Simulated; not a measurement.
# Does disorder add resistance in series? Ta(100) layers with 75 % Al

Two lengths of the disordered region are known. What area resistance does the third give?

Set-up. Plane waves with PAW datasets at their recommended cutoffs (420 eV for most), Fermi-Dirac smearing; ballistic transmission by layer matching. The area resistance is RA = A (h/2e²)(1/T − 1/N), with T the zone-mean transmission per spin and N the lead's channels, both averaged over a few energies near the Fermi level; for magnets each spin is taken apart, with h/e², and the two conduct in parallel. Lateral cell 2x2, PBE, a fresh random draw for each length.

The runs, with one result withheld:

```tsv
length (Å)	channels N	RA (fΩ m²)
6.61	10.34	1.78
13.2	10.34	2.63
19.8	10.34	?
```

**Fit on the rows shown.**

Ohm's law makes RA linear in the length: the slope is (2.63 − 1.78)/(13.2 − 6.61) = 0.129 fΩ m² per Å, or 129 µΩ cm. Then 2.63 + 0.129 × 6.61. Predicted: 3.48 fΩ m².

What the run gave:

3.95 fΩ m², so the prediction is 12 % too low. The three lengths together give 164 µΩ cm. The two increments are 0.85 and 1.3 fΩ m²; with one draw for each length, their difference can't be told from scatter.

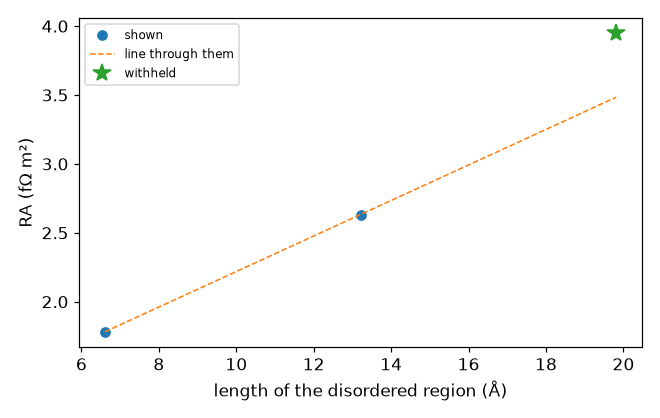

Area resistance against length.

Caveats: The scatterers repeat sideways with the small cell. The slope is a raw one; a model of isotropic scattering puts it 1.00 times the bulk value over these lengths. Atoms sit unrelaxed on the host's lattice, and the pair may not mix at random in practice. Spin-orbit coupling is left out, which matters for Ta.

Measured cost of this study's runs, whether or not they are used above (SCF and transmission, PBE, k-mesh 4×4×1, cutoff 420 eV), all on 4 threads of Arm Neoverse V1, shared host:

| formula | atoms | wall time |
| --- | --- | --- |
| Ta11Al3 | 56 | 12 min |
| Ta2Al | 72 | 26 min |
| Ta13Al9 | 88 | 36 min |

[Logs are printed without paths, hosts, clocks, repeated set-up lines and the standing remarks that a program may print on its own settings, such as how far it seeks lower states.]
